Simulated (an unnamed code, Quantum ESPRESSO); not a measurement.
# Ru(0001) under a row of overlayers, part 6 of 9

Which overlayers raise and which lower the work function of Ru(0001), and does electronegativity predict it?

Quantum ESPRESSO 7.5; plane-wave DFT, PBE, GBRV ultrasoft pseudopotentials; geometry by the unnamed code with PAW datasets.

So far. Step 7 (Projected density of states, Si overlayer): The atomic orbitals miss 0.3 % of the occupied states; for empty states the projections can miss much more. Step 8 (Relaxation with the unnamed code, Sn overlayer): The relaxation lowers the energy by 2 meV an atom. Held were the atoms numbered 1 and 2; the forces quoted are those on the free ones.

## (9) SCF with pw.x, Sn overlayer

Level of this step: plane-wave DFT, PBE, GBRV ultrasoft pseudopotentials (Quantum ESPRESSO 7.5).

Sn.esm.in

```
&control
  prefix = 'Sn.esm'
  outdir = './out'
  pseudo_dir = './pseudo'
  calculation = 'scf'
  tprnfor = .true.
/
&system
  ibrav = 0
  nat = 5
  ntyp = 2
  ecutwfc = 40
  ecutrho = 200
  occupations = 'smearing'
  smearing = 'mv'
  degauss = 0.02
  assume_isolated = 'esm'
  esm_bc = 'bc1'
/
&electrons
  conv_thr = 1e-07
  mixing_beta = 0.4
  electron_maxstep = 120
  mixing_mode = 'local-TF'
/
ATOMIC_SPECIES
  Ru  101.0700  ru_pbe_v1.2.uspp.F.UPF
  Sn  118.7100  sn_pbe_v1.4.uspp.F.UPF
CELL_PARAMETERS angstrom
  2.69999999998962 0.00000000000000 0.00000000000000
  1.34999999999481 2.33826859020899 0.00000000000000
  0.00000000000000 0.00000000000000 25.41520000000000
ATOMIC_POSITIONS crystal
  Ru  0.666666666667 0.666666666667 -0.174154503196
  Ru  -0.000000000000 -0.000000000000 -0.090015877496
  Ru  0.666666666667 0.666666666667 -0.005671983686
  Ru  -0.000000000000 -0.000000000000 0.077685252207
  Sn  0.333333333333 0.333333333333 0.174154503196
K_POINTS automatic
  12 12 1 0 0 0
```

Command:

```sh
OMP_NUM_THREADS=1 mpirun -n 4 pw.x -nk 4 -in Sn.esm.in > Sn.esm.out
```

What it wrote:

```text
[banner, memory and clock lines left out]
Program PWSCF v.7.5 starts

          URL

     Message from routine setup:
     using ibrav=0 with symmetry is DISCOURAGED, use correct ibrav instead

     G-vector sticks info

     bravais-lattice index     =            0
     lattice parameter (alat)  =       5.1023  a.u.
     unit-cell volume          =    1082.8001 (a.u.)^3
     number of atoms/cell      =            5
     number of atomic types    =            2
     number of electrons       =        78.00
     number of Kohn-Sham states=           47
     kinetic-energy cutoff     =      40.0000  Ry
     charge density cutoff     =     200.0000  Ry
     scf convergence threshold =      1.0E-07
     mixing beta               =       0.4000
     number of iterations used =            8  local-TF  mixing
     Exchange-correlation=  SLA  PW   PBX  PBC
                           (   1   4   3   4   0   0   0)

     Effective Screening Medium Method
     Boundary Conditions: Vacuum-Slab-Vacuum
     total charge in unit cell        =   0.0000
     grid points for fit at edges     =        4

     celldm(1)=   5.102261  celldm(2)=   0.000000  celldm(3)=   0.000000
     celldm(4)=   0.000000  celldm(5)=   0.000000  celldm(6)=   0.000000

     crystal axes: (cart. coord. in units of alat)
               a(1) = (   1.000000   0.000000   0.000000 )
               a(2) = (   0.500000   0.866025   0.000000 )
               a(3) = (   0.000000   0.000000   9.413037 )

     reciprocal axes: (cart. coord. in units 2 pi/alat)
               b(1) = (  1.000000 -0.577350  0.000000 )
               b(2) = (  0.000000  1.154701  0.000000 )
               b(3) = (  0.000000  0.000000  0.106236 )

     PseudoPot. # 1 for Ru read from file:
     ./pseudo/ru_pbe_v1.2.uspp.F.UPF
     Pseudo is Ultrasoft + core correction, Zval = 16.0
     Generated by new atomic code, or converted to UPF format
     Using radial grid of  967 points,  6 beta functions with:
                l(1) =   0
                l(2) =   0
                l(3) =   1
                l(4) =   1
                l(5) =   2
                l(6) =   2
     Q(r) pseudized with  8 coefficients,  rinner =    1.300   1.300   1.300
                                                       1.300   1.300

     PseudoPot. # 2 for Sn read from file:
     ./pseudo/sn_pbe_v1.4.uspp.F.UPF
     Pseudo is Ultrasoft + core correction, Zval = 14.0
     Generated by new atomic code, or converted to UPF format
     Using radial grid of  891 points,  6 beta functions with:
                l(1) =   0
                l(2) =   0
                l(3) =   1
                l(4) =   1
                l(5) =   2
                l(6) =   2
     Q(r) pseudized with  8 coefficients,  rinner =    1.350   1.350   1.350
                                                       1.350   1.350

     atomic species   valence    mass     pseudopotential
     Ru               16.00   101.07000     Ru( 1.00)
     Sn               14.00   118.71000     Sn( 1.00)

      6 Sym. Ops. (no inversion) found

   Cartesian axes

     site n.     atom                  positions (alat units)
         1        Ru     tau(   1) = (   1.0000000   0.5773503  -1.6393228  )
         2        Ru     tau(   2) = (  -0.0000000  -0.0000000  -0.8473228  )
         3        Ru     tau(   3) = (   1.0000000   0.5773503  -0.0533906  )
         4        Ru     tau(   4) = (   0.0000000   0.0000000   0.7312542  )
         5        Sn     tau(   5) = (   0.5000000   0.2886751   1.6393228  )

     number of k points=    19  Marzari-Vanderbilt smearing, width (Ry)=  0.0200
                       cart. coord. in units 2pi/alat
        k(    1) = (   0.0000000   0.0000000   0.0000000), wk =   0.0138889
        k(    2) = (   0.0000000   0.0962250   0.0000000), wk =   0.0833333
        k(    3) = (   0.0000000   0.1924501   0.0000000), wk =   0.0833333
        k(    4) = (   0.0000000   0.2886751   0.0000000), wk =   0.0833333
        k(    5) = (   0.0000000   0.3849002   0.0000000), wk =   0.0833333
        k(    6) = (   0.0000000   0.4811252   0.0000000), wk =   0.0833333
        k(    7) = (   0.0000000  -0.5773503   0.0000000), wk =   0.0416667
        k(    8) = (   0.0833333   0.1443376   0.0000000), wk =   0.0833333
        k(    9) = (   0.0833333   0.2405626   0.0000000), wk =   0.1666667
        k(   10) = (   0.0833333   0.3367877   0.0000000), wk =   0.1666667
        k(   11) = (   0.0833333   0.4330127   0.0000000), wk =   0.1666667
        k(   12) = (   0.0833333  -0.6254628   0.0000000), wk =   0.1666667
        k(   13) = (   0.1666667   0.2886751   0.0000000), wk =   0.0833333
        k(   14) = (   0.1666667   0.3849002   0.0000000), wk =   0.1666667
        k(   15) = (   0.1666667  -0.6735753   0.0000000), wk =   0.1666667
        k(   16) = (   0.1666667  -0.5773503   0.0000000), wk =   0.0833333
        k(   17) = (   0.2500000  -0.7216878   0.0000000), wk =   0.0833333
        k(   18) = (   0.2500000  -0.6254628   0.0000000), wk =   0.1666667
        k(   19) = (   0.3333333  -0.5773503   0.0000000), wk =   0.0277778

     Dense  grid:    51901 G-vectors     FFT dimensions: (  24,  24, 225)

     Smooth grid:    37003 G-vectors     FFT dimensions: (  24,  24, 200)

     Initial potential from superposition of free atoms

     starting charge      72.9999, renormalised to      78.0000

     negative rho (up, down):  3.202E-01 0.000E+00
     Starting wfcs are   61 randomized atomic wfcs

     Self-consistent Calculation

     iteration #  1     ecut=    40.00 Ry     beta= 0.40
     Davidson diagonalization with overlap
     c_bands:  4 eigenvalues not converged
     c_bands:  3 eigenvalues not converged
     ethr =  1.00E-02,  avg # of iterations =  8.2

     negative rho (up, down):  3.183E-01 0.000E+00

     total energy              =    -935.45387661 Ry
     estimated scf accuracy    <     294.26507985 Ry

     iteration #  2     ecut=    40.00 Ry     beta= 0.40
     Davidson diagonalization with overlap
     ethr =  1.00E-02,  avg # of iterations =  1.1

     negative rho (up, down):  3.354E-01 0.000E+00

     total energy              =    -935.46130993 Ry
     estimated scf accuracy    <      31.84620060 Ry

     iteration #  3     ecut=    40.00 Ry     beta= 0.40
     Davidson diagonalization with overlap
     ethr =  1.00E-02,  avg # of iterations =  1.5

     negative rho (up, down):  3.614E-01 0.000E+00

     total energy              =    -935.33605549 Ry
     estimated scf accuracy    <       3.80392902 Ry

[...]
-10.1638 -10.0560  -9.3322  -8.8019  -8.7667  -8.1095  -7.0310  -6.9159
    -5.8853  -5.7709  -5.4271  -4.4753  -4.3462  -3.5265  -3.0522  -2.8785
    -2.6891  -2.5362  -2.4760  -2.2487  -1.3629  -0.8798   0.4248

          k = 0.0833 0.1443 0.0000 (  4569 PWs)   bands (ev):

   -77.5678 -77.4629 -77.1927 -77.0132 -47.8850 -47.5296 -47.2647 -47.2216
   -47.1741 -47.0849 -47.0108 -46.9262 -46.8624 -46.8261 -46.7255 -46.6282
   -26.9435 -26.8673 -26.6875 -26.2801 -26.1946 -17.1734 -11.2090 -10.2480
    -9.9043  -9.3573  -8.6449  -7.7220  -7.6078  -7.5113  -6.9966  -6.7669
    -6.6657  -6.5980  -6.4571  -6.2153  -6.0166  -5.8682  -5.5197  -5.2559
    -4.9252  -4.3605  -4.0800  -3.5104  -3.0587  -2.7243  -1.4287

          k = 0.0833 0.2406 0.0000 (  4605 PWs)   bands (ev):

   -77.5385 -77.4423 -77.1714 -76.9910 -47.8288 -47.5876 -47.4151 -47.3073
   -47.2323 -47.1406 -47.0814 -46.9843 -46.9031 -46.8702 -46.8380 -46.6723
   -27.0213 -26.7337 -26.4681 -26.3982 -26.2257 -16.3843 -10.4470  -9.6277
    -9.4054  -8.8893  -8.5294  -8.1478  -8.0257  -7.6810  -7.3195  -7.0492
    -6.7022  -6.4827  -6.1815  -6.1284  -5.9359  -5.4377  -5.1532  -5.0180
    -4.6059  -4.2627  -3.8251  -3.4774  -2.9496  -2.0452  -0.5340

          k = 0.0833 0.3368 0.0000 (  4626 PWs)   bands (ev):

   -77.5040 -77.4191 -77.1466 -76.9652 -47.7848 -47.7139 -47.5602 -47.3903
   -47.2968 -47.2211 -47.1639 -47.0472 -46.9956 -46.9182 -46.8674 -46.7228
   -27.1247 -26.5308 -26.5255 -26.2624 -26.2561 -15.1665  -9.9677  -9.5924
    -9.3912  -8.9467  -8.5781  -8.4127  -8.0033  -7.6891  -7.1388  -6.8382
    -6.6522  -6.2855  -6.0517  -5.7902  -5.5637  -4.9859  -4.5674  -4.2318
    -3.8333  -3.5864  -3.3717  -3.1651  -2.7381  -1.5357  -1.0395

          k = 0.0833 0.4330 0.0000 (  4641 PWs)   bands (ev):

   -77.4730 -77.3997 -77.1250 -76.9428 -47.8549 -47.8216 -47.6072 -47.4921
   -47.3504 -47.2712 -47.2219 -47.1285 -47.0348 -46.9590 -46.8745 -46.7661
   -27.2153 -26.6393 -26.3137 -26.2929 -26.1082 -13.5235 -10.0881  -9.9714
    -9.7523  -9.2145  -8.8158  -8.5820  -8.0914  -7.4621  -7.0262  -6.5161
    -6.2844  -5.9886  -5.7930  -5.1600  -4.8880  -4.5042  -4.0213  -3.9101
    -3.3649  -3.2610  -2.9228  -2.5116  -2.2346  -1.7263  -0.1048

          k = 0.0833-0.6255 0.0000 (  4650 PWs)   bands (ev):

   -77.4546 -77.3890 -77.1125 -76.9298 -47.9380 -47.8848 -47.6210 -47.5424
   -47.3799 -47.3014 -47.2421 -47.1652 -47.0562 -46.9831 -46.8771 -46.7910
   -27.2678 -26.7013 -26.3112 -26.1596 -26.0537 -11.5664 -10.2887 -10.2028
   -10.0188  -9.6187  -9.0830  -8.7036  -8.4142  -8.0099  -7.1864  -6.7980
    -6.3243  -5.6936  -5.5914  -4.9557  -4.4031  -3.9761  -3.5927  -3.2493
    -3.1872  -2.8447  -2.6276  -1.7665  -0.9023  -0.5217   0.7763

          k = 0.1667 0.2887 0.0000 (  4631 PWs)   bands (ev):

   -77.5087 -77.4222 -77.1499 -76.9687 -47.7829 -47.6719 -47.5440 -47.3568
   -47.3067 -47.2361 -47.1438 -47.0227 -46.9807 -46.9303 -46.8645 -46.7356
   -26.9998 -26.7029 -26.4975 -26.2723 -26.2531 -15.3656  -9.7470  -9.3169
    -8.9992  -8.8618  -8.5483  -8.3523  -8.0771  -7.8573  -7.3209  -7.1316
    -6.9707  -6.6051  -6.1089  -6.0822  -5.8630  -5.0820  -4.7686  -4.2247
    -3.7706  -3.5580  -3.4319  -3.1424  -2.6783  -1.2841   0.2440

          k = 0.1667 0.3849 0.0000 (  4637 PWs)   bands (ev):

   -77.4779 -77.4026 -77.1283 -76.9463 -47.7906 -47.7694 -47.6103 -47.4355
   -47.3764 -47.3088 -47.2076 -47.0862 -47.0375 -46.9857 -46.8719 -46.8034
   -27.0304 -26.5887 -26.5499 -26.3239 -26.1149 -13.9146  -9.5952  -9.5294
    -9.1378  -8.9798  -8.5155  -8.3421  -7.9560  -7.6546  -7.3215  -6.9132
    -6.6515  -6.4061  -6.2125  -5.9640  -5.4056  -4.9456  -4.4701  -3.6780
    -3.2285  -3.1636  -2.6506  -2.3980  -1.9397  -1.4454  -0.3931

          k = 0.1667-0.6736 0.0000 (  4644 PWs)   bands (ev):

   -77.4547 -77.3890 -77.1125 -76.9298 -47.8679 -47.8285 -47.6058 -47.5068
   -47.4308 -47.3476 -47.2506 -47.1400 -47.0621 -47.0285 -46.8752 -46.8530
   -27.0742 -26.6512 -26.3641 -26.3474 -26.0868 -12.0789  -9.8523  -9.7474
    -9.4798  -9.0383  -8.6509  -8.4311  -7.9027  -7.6339  -7.4880  -6.8299
    -6.5373  -6.2415  -5.7873  -5.4658  -5.2810  -4.7804  -4.1833  -3.9267
    -3.4176  -2.9967  -2.6798  -1.6519  -1.0890  -0.3815   0.2097

          k = 0.1667-0.5774 0.0000 (  4635 PWs)   bands (ev):

   -77.4460 -77.3842 -77.1067 -76.9238 -47.9016 -47.8511 -47.5987 -47.5384
   -47.4489 -47.3645 -47.2531 -47.1692 -47.0621 -47.0491 -46.8776 -46.8698
   -27.0922 -26.6734 -26.3787 -26.1948 -26.1540 -10.3283 -10.1326  -9.7894
    -9.6197  -9.5422  -8.7801  -8.4248  -8.3750  -7.9213  -7.4039  -7.0346
    -6.7610  -6.1317  -5.5235  -5.5201  -4.9657  -4.6121  -3.7660  -3.5591
    -3.4079  -3.0871  -2.7734  -1.3136  -0.9123   0.6600   1.0390

          k = 0.2500-0.7217 0.0000 (  4627 PWs)   bands (ev):

   -77.4547 -77.3890 -77.1125 -76.9298 -47.8148 -47.7972 -47.6264 -47.4593
   -47.4470 -47.4120 -47.2351 -47.1233 -47.0874 -47.0331 -46.9028 -46.8663
   -26.9077 -26.6176 -26.5237 -26.3987 -26.0908 -12.2565  -9.6181  -9.3934
    -9.0055  -8.7828  -8.5222  -8.2106  -7.8713  -7.6954  -7.2951  -6.9634
    -6.8678  -6.2921  -6.2117  -6.0032  -5.2546  -4.9125  -4.2048  -4.0387
    -3.4531  -3.1447  -2.7472  -2.5448  -1.6093  -0.2549   0.4517

          k = 0.2500-0.6255 0.0000 (  4632 PWs)   bands (ev):

   -77.4410 -77.3814 -77.1034 -76.9203 -47.8281 -47.7956 -47.6412 -47.5075
   -47.4864 -47.4362 -47.2595 -47.1532 -47.1117 -47.0520 -46.9645 -46.8695
   -26.8457 -26.6194 -26.4564 -26.4204 -26.1603 -10.3657  -9.7048  -9.3088
    -8.9716  -8.7723  -8.3851  -8.3271  -8.1625  -7.7798  -7.3152  -7.2026
    -6.8947  -6.4737  -5.9139  -5.7825  -5.5936  -5.0774  -4.3645  -3.8693
    -3.7552  -3.3615  -3.0190  -2.8232  -0.5820   1.4792   2.0977

          k = 0.3333-0.5774 0.0000 (  4629 PWs)   bands (ev):

   -77.4358 -77.3788 -77.1000 -76.9168 -47.7613 -47.7604 -47.7205 -47.5511
   -47.4757 -47.4411 -47.2937 -47.1467 -47.1011 -47.0749 -47.0234 -46.8691
   -26.6013 -26.5956 -26.5481 -26.5460 -26.2059  -9.7097  -8.9863  -8.9796
    -8.8761  -8.6246  -8.3623  -8.3239  -8.1781  -8.1405  -7.2841  -7.1022
    -6.9881  -6.4125  -6.3786  -5.7953  -5.7552  -5.5480  -4.9756  -3.7173
    -3.6887  -3.6602  -3.2013  -3.1998   0.1875   2.3571   2.3907

     the Fermi energy is    -4.3144 ev

!    total energy              =    -936.07017315 Ry
     estimated scf accuracy    <       0.00000008 Ry
     smearing contrib. (-TS)   =      -0.00115794 Ry
     internal energy E=F+TS    =    -936.06901521 Ry

     The total energy is F=E-TS. E is the sum of the following terms:
     one-electron contribution =   22645.56807490 Ry
     hartree contribution      =  -11338.81035898 Ry
     xc contribution           =    -146.97505253 Ry
     ewald contribution        =  -12095.85167860 Ry

     convergence has been achieved in  40 iterations

     negative rho (up, down):  3.105E-01 0.000E+00

     Forces acting on atoms (cartesian axes, Ry/au):

     atom    1 type  1   force =     0.00000000    0.00000000    0.01928047
     atom    2 type  1   force =     0.00000000    0.00000000   -0.01720994
     atom    3 type  1   force =     0.00000000    0.00000000   -0.00059627
     atom    4 type  1   force =     0.00000000    0.00000000   -0.00027066
     atom    5 type  2   force =     0.00000000    0.00000000   -0.00083015

     Total force =     0.025866     Total SCF correction =     0.003188
     SCF correction compared to forces is large: reduce conv_thr to get better values

     XML data file, charge density, pseudopotentials, collected wavefunctions

Note: The following floating-point exceptions are signalling: IEEE_DIVIDE_BY_ZERO IEEE_UNDERFLOW_FLAG
Note: The following floating-point exceptions are signalling: IEEE_DIVIDE_BY_ZERO IEEE_UNDERFLOW_FLAG
Note: The following floating-point exceptions are signalling: IEEE_DIVIDE_BY_ZERO IEEE_UNDERFLOW_FLAG
Note: The following floating-point exceptions are signalling: IEEE_DIVIDE_BY_ZERO IEEE_UNDERFLOW_FLAG
```

Numbers from this step:

| Property | Result |
| --- | --- |
| free energy | -12735.8835 eV |
| Fermi energy | -4.314 eV |
| vacuum line at the lower end of the cell, over the Fermi level | 5.051 eV |
| vacuum line at the upper end of the cell, over the Fermi level | 3.577 eV |

The potential energy, planar mean oscillates, so the rows of the table below give means over windows of 2.15 Å about each position, cut where the curve ends. Its maxima inside the range that stand out by 2 % of the span (Å: eV): -3.4: -1.84, -1.2: -2.02, 0.9: -2.14, 3.2: -1.19. Its minima: -4.4: -48.7, -2.3: -49.1, -0.1: -49.0, 1.9: -48.4, 4.4: -26.8.

Electrostatic potential energy of an electron; zero at the Fermi level. Potential energy, planar mean against z; means over each step:

| z (Å) | potential energy, planar mean (eV) |
| --- | --- |
| -11.58 | 5.05 |
| -9.43 | 5.05 |
| -7.28 | 4.92 |
| -5.12 | -15.6 |
| -2.97 | -20.3 |
| -0.82 | -20.3 |
| 1.33 | -20.4 |
| 3.48 | -12.0 |
| 5.63 | -4.96 |
| 7.78 | 3.54 |
| 9.93 | 3.58 |
| 12.08 | 3.58 |

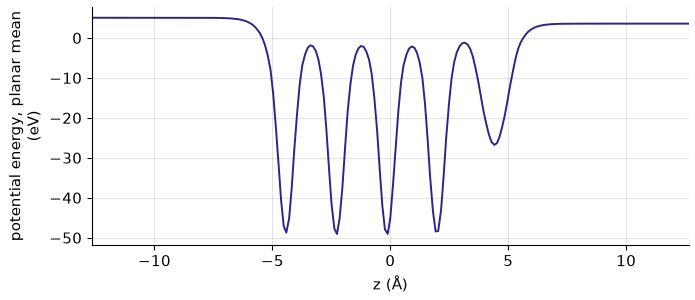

Potential energy, planar mean against z.

The covered face stands at 3.58 eV against 5.07 eV when clean.

Inside the slab this potential holds the local part of the pseudopotentials, which can be repulsive at the nuclei; only its value in the vacuum has a meaning of its own.

(Continued in part 7 of 9.)

[Logs are printed without paths, hosts, clocks, repeated set-up lines and the standing remarks that a program may print on its own settings, such as how far it seeks lower states.]

[Hosts, paths, dates, database ids (printed as entryN), source tags and the programs' standing remarks are cut or masked in the printed files.]

[Maps of the electrostatic potential energy from the unnamed code leave out the sawtooth potential of an applied field or a dipole correction, so their vacuum need not be flat; planar profiles and work functions include it.]
